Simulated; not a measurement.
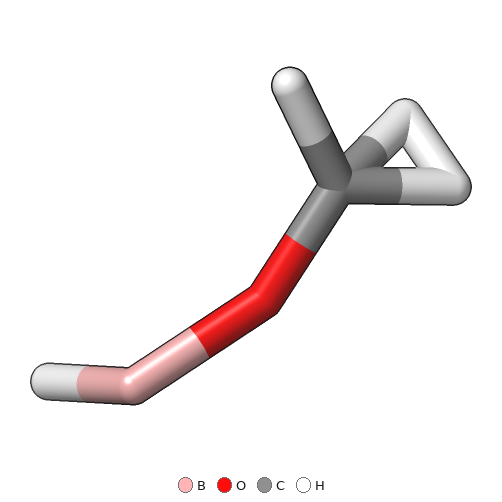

The structure as it stands in the input.

The calculation was set up as follows.

```yaml
crystal:
  periodic: [false, false, false]
  atoms:
    - {symbol: B, position_ang: [-1.032451, 0.418968, -0.674594]}
    - {symbol: O, position_ang: [-0.121658, -0.249611, 0.157412]}
    - {symbol: C, position_ang: [0.983781, -0.423337, 0.661918]}
    - {symbol: H, position_ang: [-1.099159, -0.013282, -1.774361]}
    - {symbol: H, position_ang: [1.654760, -1.232790, 0.796728]}
    - {symbol: H, position_ang: [1.098204, -1.255625, 1.359065]}
    - {symbol: H, position_ang: [1.813510, 0.241901, 0.410483]}
basis:
  gaussian: {orbitals: def2-SVP}
total_charge: 1
hamiltonian: {xc: pbe, dispersion: d4}
relax: {f_tol: 0.03, max_steps: 250}
```

Command:

```sh
dft run in.yaml --threads 2 --pin off --events-out ev --progress --plain --max-ram 4352MiB
```

Result (its end):

```
687 factors; their error is unknown
mean field -3809.93252610 eV, -140.0124378690 hartree, gradient 1.2e-5 eV, S^2 0.000000; 1 other end points of the search recorded, 0 dependent functions left out
the calculation of the forces begins
reference -3809.93255639 eV, -140.0124389823 hartree; 11, 11 occupied and 51, 51 virtual orbitals, 687 factors
Total energy: -3809.99167643 eV, -140.0146116037 hartree
Atom 0 at    -0.778157     0.013147    -0.910395 Å, force    -0.015886     0.004325    -0.012266 eV/Å
Atom 1 at     0.136819    -0.260187    -0.143470 Å, force     0.008049    -0.001632     0.004180 eV/Å
Atom 2 at     1.223542    -0.583499     0.763190 Å, force    -0.001495     0.002939    -0.001498 eV/Å
Atom 3 at    -1.668816     0.279149    -1.656893 Å, force     0.002782    -0.000931     0.002868 eV/Å
Atom 4 at     1.706361    -1.494956     0.367645 Å, force     0.002668    -0.001680     0.002424 eV/Å
Atom 5 at     0.769384    -0.751219     1.756155 Å, force     0.002216    -0.001084     0.001866 eV/Å
Atom 6 at     1.907854     0.283789     0.760420 Å, force     0.001665    -0.001938     0.002426 eV/Å
Dipole moment:    -0.270571     0.080980    -0.227214 e Å
```

The calculation behind this (7 atoms in its input) needed 8 s of wall time on 2 threads of Arm Neoverse V1. The host was shared, so the time is rough. The program was a development build.
